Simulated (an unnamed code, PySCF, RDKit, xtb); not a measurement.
# C4H9NOS: which of the isomers drawn lies lowest?, part 2 of 2

Which of a sample of isomers of C4H9NOS is the most stable in the gas at 298.15 K, and what are its properties? The sample is small against all isomers, and the most stable one of this formula need not be in it.

xtb, the unnamed code and PySCF; isolated molecules.

## (10) c778a at MP2/def2-TZVPP

input.yaml reads:

```yaml
crystal:
  periodic: [false, false, false]
  atoms:
    - {symbol: C, position_ang: [-1.033394, 0.954166, 0.698287]}
    - {symbol: C, position_ang: [0.149705, 0.491518, 1.551050]}
    - {symbol: C, position_ang: [-0.156054, 0.488213, 3.047937]}
    - {symbol: C, position_ang: [-1.162328, -0.574738, 3.497296]}
    - {symbol: "N", position_ang: [-0.889492, 0.742764, -0.642338]}
    - {symbol: O, position_ang: [-2.021135, 1.491136, 1.169556]}
    - {symbol: S, position_ang: [-0.675689, -2.320406, 3.172465]}
    - {symbol: H, position_ang: [-1.639730, 1.031140, -1.259181]}
    - {symbol: H, position_ang: [-0.094063, 0.255450, -1.031832]}
    - {symbol: H, position_ang: [0.993145, 1.172974, 1.340533]}
    - {symbol: H, position_ang: [0.469065, -0.513072, 1.224881]}
    - {symbol: H, position_ang: [-0.568642, 1.472228, 3.325818]}
    - {symbol: H, position_ang: [0.786427, 0.362530, 3.607915]}
    - {symbol: H, position_ang: [-2.111821, -0.445919, 2.956795]}
    - {symbol: H, position_ang: [-1.385126, -0.465111, 4.569129]}
    - {symbol: H, position_ang: [0.398747, -2.344278, 3.996869]}
basis:
  gaussian:
    orbitals: def2-TZVPP
correlation:
  method: mp2
  frozen_orbitals: {S: 5, H: 0, "N": 1, C: 1, O: 1}
```

Started as:

```
$ dft run input.yaml --threads 4 --pin off --max-ram 7830MiB --events-out events.jsonl --progress --plain --runs-dir runs
```

What it wrote, shortened:

```text
Warning: RAYON_NUM_THREADS=4 ignored (pool sized by the plan → 4); use --threads N
Functional definition: HF
  name "HF"
[...]
2098 factors; integrals over basis functions are off by at most 1.1e-3 eV
[...]
mean field -18604.53468372 eV, -683.7040390203 hartree, gradient 1.5e-6 eV, S^2 0.000000; 0 other end points of the search recorded, 0 dependent functions left out
11 core orbitals not correlated: weight in the atoms' cores, before any rotation towards them, 1.000 or more for the frozen orbitals, at most 0.000 for the correlated occupied ones
reference -18604.53468372 eV, -683.7040390203 hartree; 21, 21 occupied and 322, 322 virtual orbitals, 2098 factors
second order -35.22324915 eV of doubles, -0.00000000 eV of singles
Total energy: -18639.75793287 eV, -684.9984695513 hartree
```

Run time: 9.9 s. Hardware: 4 threads of Arm Neoverse V1, shared host; peak memory 1.3 GiB.

## (11) c638c at CCSD(T)/def2-SVP

input.yaml reads:

```yaml
crystal:
  periodic: [false, false, false]
  atoms:
    - {symbol: C, position_ang: [0.041194, 1.346347, 0.525923]}
    - {symbol: C, position_ang: [-0.024955, -0.150021, 0.842178]}
    - {symbol: C, position_ang: [-0.042985, -0.467301, 2.344293]}
    - {symbol: C, position_ang: [-1.271759, 0.014210, 3.120964]}
    - {symbol: "N", position_ang: [-1.261851, -0.318998, 4.444025]}
    - {symbol: O, position_ang: [-2.188972, 0.648163, 2.625386]}
    - {symbol: S, position_ang: [-1.374526, -1.017096, -0.080742]}
    - {symbol: H, position_ang: [-0.861083, 1.861345, 0.883427]}
    - {symbol: H, position_ang: [0.131411, 1.507255, -0.558229]}
    - {symbol: H, position_ang: [0.918101, 1.805438, 1.016186]}
    - {symbol: H, position_ang: [0.876966, -0.633053, 0.431707]}
    - {symbol: H, position_ang: [-2.385218, -0.348421, 0.521060]}
    - {symbol: H, position_ang: [0.848391, -0.016921, 2.820974]}
    - {symbol: H, position_ang: [0.044587, -1.557376, 2.489339]}
    - {symbol: H, position_ang: [-2.054822, -0.046182, 5.012831]}
    - {symbol: H, position_ang: [-0.526431, -0.872983, 4.861771]}
basis:
  gaussian:
    orbitals: def2-SVP
correlation:
  method: ccsd_t
  frozen_orbitals: {S: 5, H: 0, "N": 1, C: 1, O: 1}
```

Started as:

```
$ dft run input.yaml --threads 4 --pin off --max-ram 7830MiB --events-out events.jsonl --progress --plain --runs-dir runs
```

What it wrote, shortened:

```text
Warning: RAYON_NUM_THREADS=4 ignored (pool sized by the plan → 4); use --threads N
[... 2 set-up lines as earlier in the session ...]
[...]
1483 factors; integrals over basis functions are off by at most 1.3e-3 eV
[...]
mean field -18591.84367571 eV, -683.2376530779 hartree, gradient 2.9e-6 eV, S^2 0.000000; 0 other end points of the search recorded, 0 dependent functions left out
11 core orbitals not correlated: weight in the atoms' cores, before any rotation towards them, 1.000 or more for the frozen orbitals, at most 0.000 for the correlated occupied ones
reference -18591.84367571 eV, -683.2376530779 hartree; 21, 21 occupied and 115, 115 virtual orbitals, 1483 factors
second order -28.33660716 eV of doubles, -0.00000000 eV of singles
cycle   1  -29.18412162 eV  change   -8.5e-1 eV  update   1.3e-1
[...]
cycle   9  -30.12616122 eV  change   -1.4e-5 eV  update   2.7e-5
perturbative correction -0.98005494 eV, -0.0360163549 hartree
Total energy: -18622.94989187 eV, -684.3807854373 hartree
```

Run time: 33 s. Hardware: 4 threads of Arm Neoverse V1, shared host; peak memory 1.3 GiB.

## (12) Free energies and the winner

Energies in kcal/mol from c778a; G adds the thermal terms to the CCSD(T)/def2-SVP + MP2/def2-TZVPP - MP2/def2-SVP energy. The columns left of the relaxed level are at the tight-binding geometries.

```csv
label,SMILES,spin,GFN2-xTB,HF/STO-3G,r2SCAN-D4/def2-SVP,B3LYP/def2-SVP,HF/def2-SVP,MP2/def2-SVP,CCSD(T)/def2-SVP + MP2/def2-TZVPP - MP2/def2-SVP,G,share at equilibrium,T1
c778a,NC(=O)CCCS,singlet,0.0,0.0,0.0,0.0,0.0,0.0,0.0,0.0,62.1 %,0.013
c638c,C[C@H](S)CC(N)=O,singlet,-1.9,0.9,-0.8,0.3,0.9,-1.7,-0.3,0.4,32.8 %,0.013
c322a,CS[C@H](C)C(N)=O,singlet,1.7,-2.3,1.4,1.7,4.5,1.5,0.6,1.5,4.9 %,0.013
c959c,CSCCC(N)=O,singlet,3.7,-3.5,3.4,3.0,5.9,4.6,2.5,3.5,0.2 %,0.013
```

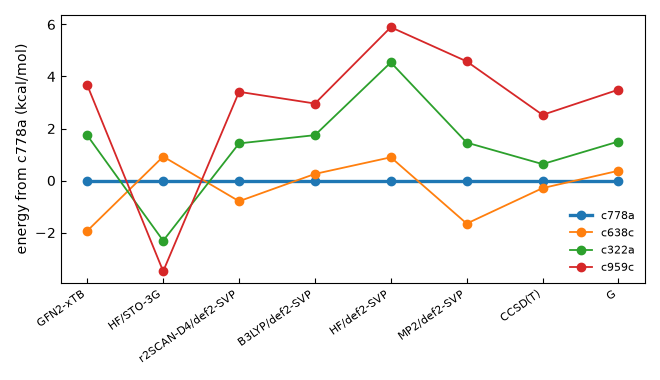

The finalists at each level, measured from c778a.

Lowest found: c778a, `NC(=O)CCCS`, a singlet. Bond lengths: C1–C2 1.530 Å, C2–C3 1.528 Å, C3–C4 1.531 Å, C1–N5 1.365 Å, C1–O6 1.219 Å, C4–S7 1.841 Å, N5–H8 1.013 Å, N5–H9 1.011 Å, C2–H10 1.105 Å, C2–H11 1.103 Å, C3–H12 1.103 Å, C3–H13 1.103 Å, C4–H14 1.100 Å, C4–H15 1.100 Å, S7–H16 1.354 Å. Some angles: C1–C2–C3 113.1°, C2–C1–N5 114.8°, C2–C1–O6 123.0°, N5–C1–O6 122.2°, C2–C3–C4 114.9°, C3–C4–S7 115.6°, C1–C2–H10 107.3°, C1–C2–H11 109.5°, C3–C2–H10 109.9°, C3–C2–H11 110.2°.

```xyz
16

C    -1.0334    0.9542    0.6983
C     0.1497    0.4915    1.5511
C    -0.1561    0.4882    3.0479
C    -1.1623   -0.5747    3.4973
N    -0.8895    0.7428   -0.6423
O    -2.0211    1.4911    1.1696
S    -0.6757   -2.3204    3.1725
H    -1.6397    1.0311   -1.2592
H    -0.0941    0.2555   -1.0318
H     0.9931    1.1730    1.3405
H     0.4691   -0.5131    1.2249
H    -0.5686    1.4722    3.3258
H     0.7864    0.3625    3.6079
H    -2.1118   -0.4459    2.9568
H    -1.3851   -0.4651    4.5691
H     0.3987   -2.3443    3.9969
```

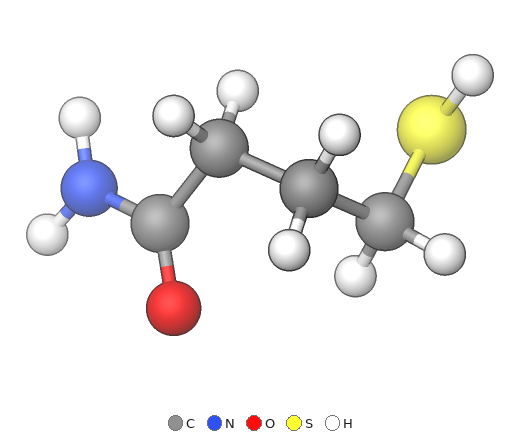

The lowest structure found, seen from a chosen angle (carbon grey, nitrogen blue, oxygen red, sulfur yellow, hydrogen white).

## (13) Density, orbitals and dipole (PBE0/def2-SVPD)

input.yaml reads:

```yaml
crystal:
  periodic: [false, false, false]
  atoms:
    - symbol: C
      position_ang: [-1.033394, 0.954166, 0.698287]
    - symbol: C
      position_ang: [0.149705, 0.491518, 1.551050]
    - symbol: C
      position_ang: [-0.156054, 0.488213, 3.047937]
    - symbol: C
      position_ang: [-1.162328, -0.574738, 3.497296]
    - symbol: N
      position_ang: [-0.889492, 0.742764, -0.642338]
    - symbol: O
      position_ang: [-2.021135, 1.491136, 1.169556]
    - symbol: S
      position_ang: [-0.675689, -2.320406, 3.172465]
    - symbol: H
      position_ang: [-1.639730, 1.031140, -1.259181]
    - symbol: H
      position_ang: [-0.094063, 0.255450, -1.031832]
    - symbol: H
      position_ang: [0.993145, 1.172974, 1.340533]
    - symbol: H
      position_ang: [0.469065, -0.513072, 1.224881]
    - symbol: H
      position_ang: [-0.568642, 1.472228, 3.325818]
    - symbol: H
      position_ang: [0.786427, 0.362530, 3.607915]
    - symbol: H
      position_ang: [-2.111821, -0.445919, 2.956795]
    - symbol: H
      position_ang: [-1.385126, -0.465111, 4.569129]
    - symbol: H
      position_ang: [0.398747, -2.344278, 3.996869]
basis:
  gaussian:
    orbitals: def2-SVPD
hamiltonian:
  xc: {name: PBE0}
output: {forces: true, orbitals: {seedname: orbitals}}
```

Started as:

```
$ dft run input.yaml --threads 4 --pin off --max-ram 7830MiB --events-out events.jsonl --progress --plain --runs-dir runs
```

What it wrote, shortened:

```text
Warning: RAYON_NUM_THREADS=4 ignored (pool sized by the plan → 4); use --threads N
Functional definition: PBE0
  name "PBE0"
[...]
1887 factors; their error is unknown
[...]
mean field -18646.87231192 eV, -685.2599181591 hartree, gradient 4.7e-5 eV, S^2 0.000000; 0 other end points of the search recorded, 0 dependent functions left out
[...]
reference -18646.87236086 eV, -685.2599199576 hartree; 32, 32 occupied and 190, 190 virtual orbitals, 1887 factors
[...]
Atom 11 at    -0.568642     1.472228     3.325818 Å, force     0.015752    -0.062843    -0.007666 eV/Å
Atom 12 at     0.786427     0.362530     3.607915 Å, force    -0.071948     0.005158    -0.058884 eV/Å
Atom 13 at    -2.111821    -0.445919     2.956795 Å, force     0.043843    -0.016140     0.005034 eV/Å
Atom 14 at    -1.385126    -0.465111     4.569129 Å, force     0.036521    -0.027082    -0.077626 eV/Å
Atom 15 at     0.398747    -2.344278     3.996869 Å, force    -0.058043    -0.011058    -0.048858 eV/Å
Dipole moment:     0.587102     0.007919    -0.324137 e Å
```

Wall time 6.3 s (4 threads of Arm Neoverse V1, shared host); peak memory 0.78 GiB.

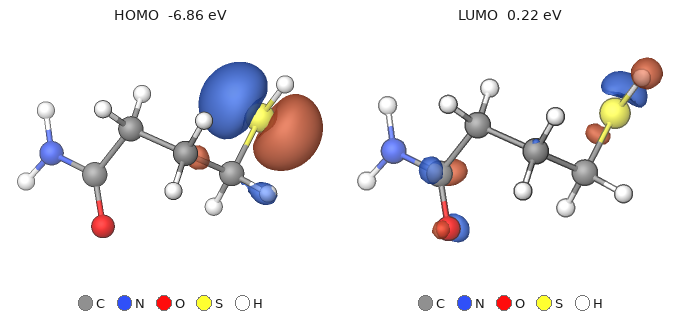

Frontier orbitals of this run, surfaces at ±0.2 Å^-3/2.

## (14) Electronic excitations (TD-PBE0/def2-SVPD)

An in-house driver calls PySCF's response routines at TD-PBE0/def2-SVPD; it has no typed input.

What it wrote:

```text
coarse grid: 13696 points
cycle   1  E = -685.0401121367  dE =  7.507e-01  |g| = 8.056e-01  |ddm| = 5.165e+00
cycle   2  E = -684.5555227563  dE =  4.846e-01  |g| = 1.737e+00  |ddm| = 3.240e+00
cycle   3  E = -685.1737874260  dE = -6.183e-01  |g| = 1.868e-01  |ddm| = 2.575e+00
cycle   4  E = -685.1806933160  dE = -6.906e-03  |g| = 7.684e-02  |ddm| = 2.869e-01
cycle   5  E = -685.1819241340  dE = -1.231e-03  |g| = 1.467e-02  |ddm| = 9.521e-02
cycle   6  E = -685.1819723361  dE = -4.820e-05  |g| = 4.890e-03  |ddm| = 2.782e-02
cycle   7  E = -685.1819777463  dE = -5.410e-06  |g| = 1.077e-03  |ddm| = 8.583e-03
final grid: 127128 points
cycle   8  E = -685.2599483236  dE = -2.417e-05  |g| = 1.301e-02  |ddm| = 1.129e-01
cycle   9  E = -685.2598672566  dE =  8.107e-05  |g| = 2.387e-02  |ddm| = 3.957e-02
cycle  10  E = -685.2599837693  dE = -1.165e-04  |g| = 2.676e-03  |ddm| = 2.566e-02
cycle  11  E = -685.2599853779  dE = -1.609e-06  |g| = 2.769e-04  |ddm| = 3.571e-03
cycle  12  E = -685.2599853957  dE = -1.778e-08  |g| = 1.335e-04  |ddm| = 7.511e-04
cycle  13  E = -685.2599854003  dE = -4.670e-09  |g| = 2.795e-05  |ddm| = 2.385e-04
cycle  14  E = -685.2599854005  dE = -1.762e-10  |g| = 7.455e-06  |ddm| = 5.279e-05
converged SCF energy = -685.2599854005

Static polarisability (au): isotropic 82.405, principal 73.068 82.590 91.557

Singlet excitations
state   eV       nm        f      main configurations
  1   5.5626    222.9   0.00798   H->L 0.68, H->L+2 0.19
  2   5.6722    218.6   0.00066   H-1->L+1 0.72, H-1->L 0.17
  3   6.1232    202.5   0.03490   H->L+3 0.46, H->L+2 0.35, H->L 0.13
  4   6.3532    195.2   0.00488   H->L+1 0.83, H->L 0.11
  5   6.6767    185.7   0.00443   H->L+3 0.47, H->L+2 0.38
  6   6.8466    181.1   0.01032   H-1->L 0.59, H-1->L+1 0.17, H-1->L+2 0.09
  7   7.1136    174.3   0.01674   H->L+5 0.43, H-1->L+2 0.35
  8   7.1400    173.6   0.02321   H->L+5 0.35, H-1->L+2 0.28, H->L+4 0.17

Triplet excitations (Tamm-Dancoff, eV): 5.1179 5.1671 5.5646
```

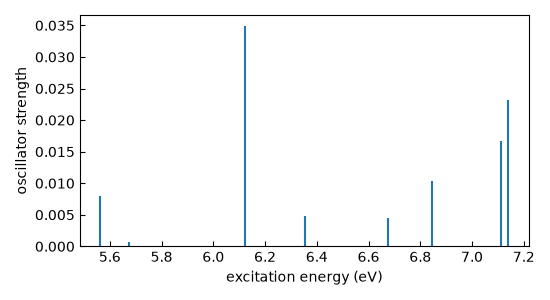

Vertical excitations as sticks.

The roots found:

```csv
excited state,energy (eV),strength
1,5.563,0.0080
2,5.672,0.0007
3,6.123,0.0349
4,6.353,0.0049
5,6.677,0.0044
6,6.847,0.0103
7,7.114,0.0167
8,7.140,0.0232
```

## (15) NMR shieldings (GIAO PBE0/pcSseg-1)

An in-house driver calls PySCF's response routines at GIAO PBE0/pcSseg-1; it has no typed input.

What it wrote:

```text
coarse grid: 13696 points
cycle   1  E = -685.3171109990  dE =  8.141e-01  |g| = 8.389e-01  |ddm| = 3.490e+00
cycle   2  E = -684.8488300782  dE =  4.683e-01  |g| = 1.746e+00  |ddm| = 2.505e+00
cycle   3  E = -685.4540042558  dE = -6.052e-01  |g| = 2.049e-01  |ddm| = 1.951e+00
cycle   4  E = -685.4622664332  dE = -8.262e-03  |g| = 7.731e-02  |ddm| = 2.014e-01
cycle   5  E = -685.4634143216  dE = -1.148e-03  |g| = 1.642e-02  |ddm| = 5.130e-02
cycle   6  E = -685.4634715004  dE = -5.718e-05  |g| = 5.570e-03  |ddm| = 1.752e-02
cycle   7  E = -685.4634779375  dE = -6.437e-06  |g| = 1.193e-03  |ddm| = 5.075e-03
final grid: 127128 points
cycle   8  E = -685.5153668185  dE = -1.714e-05  |g| = 1.383e-02  |ddm| = 2.767e-02
cycle   9  E = -685.5152787291  dE =  8.809e-05  |g| = 2.546e-02  |ddm| = 2.927e-02
cycle  10  E = -685.5154045867  dE = -1.259e-04  |g| = 2.769e-03  |ddm| = 1.994e-02
cycle  11  E = -685.5154061990  dE = -1.612e-06  |g| = 2.564e-04  |ddm| = 2.555e-03
cycle  12  E = -685.5154062128  dE = -1.376e-08  |g| = 1.330e-04  |ddm| = 4.135e-04
cycle  13  E = -685.5154062171  dE = -4.308e-09  |g| = 2.596e-05  |ddm| = 1.265e-04
cycle  14  E = -685.5154062172  dE = -1.378e-10  |g| = 7.758e-06  |ddm| = 2.425e-05
converged SCF energy = -685.5154062172

GIAO shielding tensors (ppm)
atom      isotropic    diamagn.    paramagn.     s11        s22        s33       span
  0 C       11.291     245.522    -234.231    -81.232     20.844     94.259    175.491
  1 C      154.570     252.128     -97.558    135.831    146.370    181.508     45.677
  2 C      154.624     244.999     -90.376    143.577    152.071    168.223     24.646
  3 C      153.278     246.534     -93.257    130.341    160.605    168.887     38.546
  4 N      149.828     324.667    -174.839     50.667    149.757    249.061    198.394
  5 O      -90.508     397.711    -488.219   -405.838   -208.478    342.791    748.629
  6 S      605.702    1054.271    -448.569    456.414    516.737    843.955    387.542
  7 H       26.812      31.624      -4.812     22.043     22.950     35.442     13.399
  8 H       26.606      34.741      -8.135     22.118     25.642     32.057      9.939
  9 H       29.366      31.678      -2.312     24.386     28.823     34.890     10.504
 10 H       28.531      31.764      -3.233     23.858     30.710     31.025      7.167
 11 H       28.870      28.969      -0.099     24.785     26.762     35.065     10.280
 12 H       30.427      29.512       0.915     25.566     29.159     36.557     10.990
 13 H       28.854      28.391       0.464     22.897     28.971     34.695     11.798
 14 H       28.507      25.690       2.818     21.295     28.436     35.792     14.497
 15 H       30.278      28.981       1.297     23.215     27.718     39.902     16.686
```

Isotropic shieldings (absolute, not shifts):

```csv
atoms,shielding (ppm)
C1,11.3
C2,154.6
C3,154.6
C4,153.3
N5,149.8
O6,-90.5
S7,605.7
H8,26.81
H9,26.61
H10,29.37
H11,28.53
H12,28.87
H13,30.43
H14,28.85
H15,28.51
H16,30.28
```

## (16) The cation at the same geometry (PBE0/def2-SVPD)

input.yaml reads:

```yaml
crystal:
  periodic: [false, false, false]
  atoms:
    - {symbol: C, position_ang: [-1.033394, 0.954166, 0.698287]}
    - {symbol: C, position_ang: [0.149705, 0.491518, 1.551050]}
    - {symbol: C, position_ang: [-0.156054, 0.488213, 3.047937]}
    - {symbol: C, position_ang: [-1.162328, -0.574738, 3.497296]}
    - {symbol: N, position_ang: [-0.889492, 0.742764, -0.642338]}
    - {symbol: O, position_ang: [-2.021135, 1.491136, 1.169556]}
    - {symbol: S, position_ang: [-0.675689, -2.320406, 3.172465]}
    - {symbol: H, position_ang: [-1.639730, 1.031140, -1.259181]}
    - {symbol: H, position_ang: [-0.094063, 0.255450, -1.031832]}
    - {symbol: H, position_ang: [0.993145, 1.172974, 1.340533]}
    - {symbol: H, position_ang: [0.469065, -0.513072, 1.224881]}
    - {symbol: H, position_ang: [-0.568642, 1.472228, 3.325818]}
    - {symbol: H, position_ang: [0.786427, 0.362530, 3.607915]}
    - {symbol: H, position_ang: [-2.111821, -0.445919, 2.956795]}
    - {symbol: H, position_ang: [-1.385126, -0.465111, 4.569129]}
    - {symbol: H, position_ang: [0.398747, -2.344278, 3.996869]}
basis:
  gaussian:
    orbitals: def2-SVPD
total_charge: 1
hamiltonian:
  xc: pbe0
magnetization:
  spin_polarized: true
  initial_magnetization: 1
```

Started as:

```
$ dft run input.yaml --threads 4 --pin off --max-ram 7830MiB --events-out events.jsonl --progress --plain --runs-dir runs
```

What it wrote, shortened:

```text
Warning: RAYON_NUM_THREADS=4 ignored (pool sized by the plan → 4); use --threads N
[... 2 set-up lines as earlier in the session ...]
[...]
1887 factors; their error is unknown
[...]
mean field -18637.99817912 eV, -684.9337997938 hartree, gradient 1.6e-5 eV, S^2 0.756034; 2 other end points of the search recorded, 0 dependent functions left out
reference -18637.99823120 eV, -684.9338017078 hartree; 32, 31 occupied and 190, 191 virtual orbitals, 1887 factors
Total energy: -18637.99823120 eV, -684.9338017078 hartree
```

Wall time 14 s (4 threads of Arm Neoverse V1, shared host); peak memory 0.96 GiB.

Difference from the parent: 8.87 eV.

## (17) The anion at the same geometry (PBE0/def2-SVPD)

input.yaml, as its differences from that of step 16:

```diff
@@ -7,3 +7,3 @@
     - {symbol: C, position_ang: [-1.162328, -0.574738, 3.497296]}
-    - {symbol: N, position_ang: [-0.889492, 0.742764, -0.642338]}
+    - {symbol: "N", position_ang: [-0.889492, 0.742764, -0.642338]}
     - {symbol: O, position_ang: [-2.021135, 1.491136, 1.169556]}
@@ -22,5 +22,3 @@
     orbitals: def2-SVPD
-total_charge: 1
-hamiltonian:
-  xc: pbe0
+total_charge: -1
 magnetization:
@@ -28 +26,5 @@
   initial_magnetization: 1
+hamiltonian:
+  xc: pbe0
+scf:
+  lower_state_search: off
```

Started as:

```
$ dft run input.yaml --threads 4 --pin off --max-ram 7830MiB --events-out events.jsonl --progress --plain --runs-dir runs
```

What it wrote, shortened:

```text
Warning: RAYON_NUM_THREADS=4 ignored (pool sized by the plan → 4); use --threads N
[... 2 set-up lines as earlier in the session ...]
[...]
1887 factors; their error is unknown
[...]
mean field -18645.50276436 eV, -685.2095882145 hartree, gradient 4.1e-6 eV, S^2 0.750592; 0 other end points of the search recorded, 0 dependent functions left out
reference -18645.50280880 eV, -685.2095898476 hartree; 33, 32 occupied and 189, 190 virtual orbitals, 1887 factors
Total energy: -18645.50280880 eV, -685.2095898476 hartree
Checks for a lower state left out: stability, starts, cluster_reference, orbital_swaps, neighbouring_geometries, increment
```

Wall time 9.3 s (4 threads of Arm Neoverse V1, shared host); peak memory 0.86 GiB.

Parent less the species with the added electron: -1.37 eV. The extra electron isn't bound at this geometry, so the number measures the basis, not the molecule.

## (18) The triplet at the same geometry (PBE0/def2-SVPD)

input.yaml, as its differences from that of step 17:

```diff
@@ -20,11 +20,4 @@
 basis:
-  gaussian:
-    orbitals: def2-SVPD
-total_charge: -1
-magnetization:
-  spin_polarized: true
-  initial_magnetization: 1
-hamiltonian:
-  xc: pbe0
-scf:
-  lower_state_search: off
+  gaussian: {orbitals: def2-SVPD}
+magnetization: {spin_polarized: true, initial_magnetization: 2}
+hamiltonian: {xc: pbe0}
```

Started as:

```
$ dft run input.yaml --threads 4 --pin off --max-ram 7830MiB --events-out events.jsonl --progress --plain --runs-dir runs
```

What it wrote, shortened:

```text
Warning: RAYON_NUM_THREADS=4 ignored (pool sized by the plan → 4); use --threads N
[... 2 set-up lines as earlier in the session ...]
[...]
1887 factors; their error is unknown
[...]
mean field -18641.70328222 eV, -685.0699598211 hartree, gradient 2.2e-5 eV, S^2 2.005747; 2 other end points of the search recorded, 0 dependent functions left out
reference -18641.70333291 eV, -685.0699616840 hartree; 33, 31 occupied and 189, 191 virtual orbitals, 1887 factors
Total energy: -18641.70333291 eV, -685.0699616840 hartree
```

Wall time 15 s (4 threads of Arm Neoverse V1, shared host); peak memory 0.96 GiB.

It lies 5.17 eV above the singlet.

## (19) What came out

What follows sums up all 2 parts.

| quantity | value |
| --- | --- |
| lowest structure found | NC(=O)CCCS, singlet |
| next finalist | C[C@H](S)CC(N)=O, singlet, 0.4 kcal/mol higher in G |
| share at equilibrium, among the finalists | 62.1 % |
| funnel | 45 starts, 45 minima at GFN2-xTB, 16 screening runs, 5 relaxed, 4 ranked |
| dipole moment (PBE0/def2-SVPD) | 3.22 D |
| HOMO energy (PBE0/def2-SVPD) | -6.86 eV |
| LUMO energy (PBE0/def2-SVPD) | 0.22 eV |
| HOMO–LUMO gap (PBE0/def2-SVPD) | 7.07 eV |
| lowest excitation (TD-PBE0/def2-SVPD) | 5.56 eV (f = 0.008) |
| strongest of the states computed, same level | 6.12 eV (f = 0.035) |
| lowest triplet excitation, same level, Tamm-Dancoff | 5.12 eV |
| vertical ionisation energy | 8.87 eV |
| vertical electron affinity | -1.37 eV (unbound: the value depends on the basis) |
| vertical triplet less singlet | +5.17 eV |

`NC(=O)CCCS` comes out lowest. Its margin of 0.4 kcal/mol is inside the likely error of CCSD(T)/def2-SVP + MP2/def2-TZVPP - MP2/def2-SVP with harmonic terms (about 1.5 kcal/mol), so the order of the first two is not settled. The thermal terms turn the order: in electronic energy alone `C[C@H](S)CC(N)=O` is lowest. They come from GFN2-xTB, so the order rests on a rough term. With modes this soft, harmonic terms can't settle so small a difference. B3LYP/def2-SVP and HF/def2-SVP already put its bonding pattern lowest among the structures in one piece; GFN2-xTB favours the singlet CN(C)C(=O)CS (c957c, not a finalist); HF/STO-3G favours the singlet CSCCC(N)=O; r2SCAN-D4/def2-SVP and MP2/def2-SVP favour the singlet C[C@H](S)CC(N)=O. 11 minima inside the window were never screened. Lowest found is not proven lowest: the search is finite, and each finalist counts with one conformer. Only 12 drawn patterns were tried, so whole families of isomers are missing, and the result ranks this sample alone. The lowest isomer need not be the one that is made and kept in a bottle, which depends on barriers.
